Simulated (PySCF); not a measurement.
**C₆H₇OS (doublet): density, localisation and related maps**

The calculation's input:

```
{"job": {"kind": "epr", "basis": "pcH-1"}, "charge": 0, "multiplicity": 2}
O      0.561682     2.803057     0.172040
S      0.690604     1.600113     0.997415
C      1.642969     0.422553    -0.072000
C      1.076749    -0.624722    -0.640843
C     -0.369280    -0.925185    -0.409182
C     -1.185157     0.376836    -0.624603
C     -0.828727     0.662155     0.809252
C     -0.658740    -0.802357     1.110815
H      2.668428     0.719493    -0.208056
H      1.633960    -1.289063    -1.288959
H     -0.715184    -1.825209    -0.917511
H     -2.242523     0.174980    -0.783761
H     -0.826100     1.095565    -1.359366
H     -1.587783    -1.296508     1.391798
H      0.134690    -1.083720     1.801049
```

Command:

```sh
OMP_NUM_THREADS=1 python probes_run.py task.json out
```

Geometry: GFN2-xTB.

These are results of UKS B3LYP, pcH-1 on C H O S, non-relativistic, mean-field spin-orbit, GIAO in PySCF, not measurements.

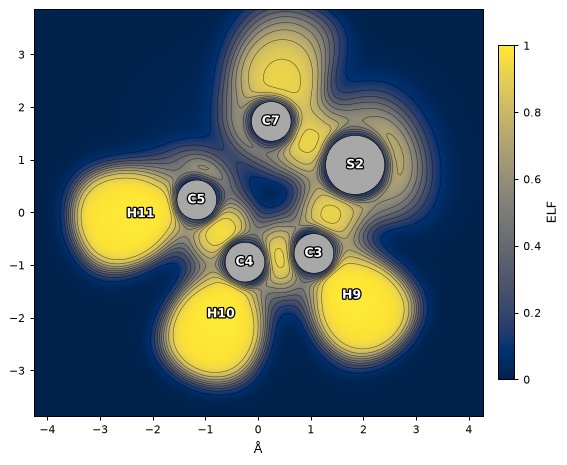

Figure 1. ELF on the plane of atoms S2, C3 and C4. Grey discs cover the atomic cores.

> Read the bonding off the picture.

- The section cuts through S, C and H sites.
- C–C (1.32 Å): the ELF peaks at about 0.90 between the atoms: a multiple bond.
- C–S (1.80 Å): the ELF peaks at about 0.90 between the atoms: localised, covalent bonding.
- C–H (1.08 Å): the ELF climbs to about 1 towards the hydrogen, as it does in any bond to H: a covalent bond by its length.
- C–C (1.49 Å): the ELF peaks at about 0.95 between the atoms; localised, covalent bonding.
- C–S (1.85 Å): the ELF peaks at about 0.90 between the atoms (a covalent bond).

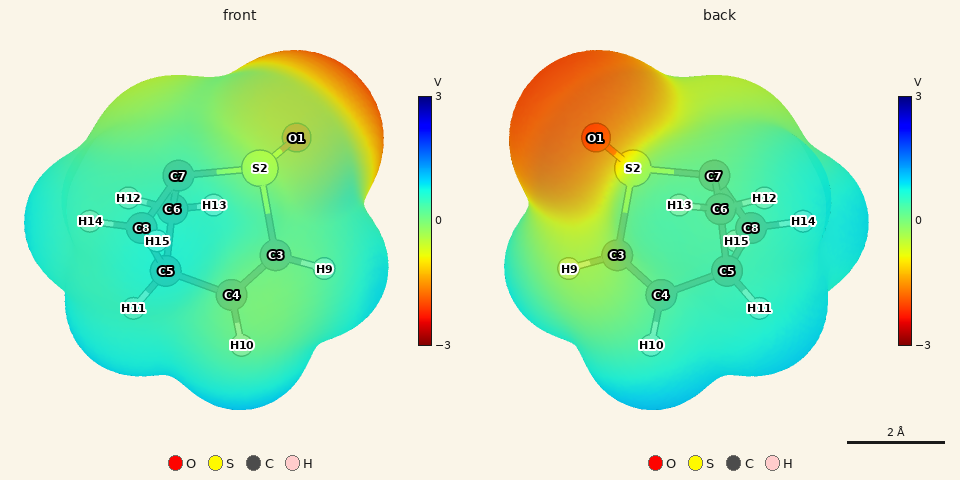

Figure 2. The molecular electrostatic potential painted on the density surface at 0.001 e/bohr³, seen from the front and from behind; red is negative and blue positive.

> Which sites attract a positive test charge, and which a negative one?

A positive charge is drawn to the negative regions and a negative charge to the positive ones. The most negative region (about −2.0 V) lies over O1, the most positive (about +1.0 V) over H10. O1 is a likely acceptor of a hydrogen bond.

Timing: the PySCF run behind this (15 atoms in its input) took 3.1 min of wall time on one thread of Intel Xeon at 2.5 GHz, with a peak memory of 1 GiB. The host was shared, so the time is rough.
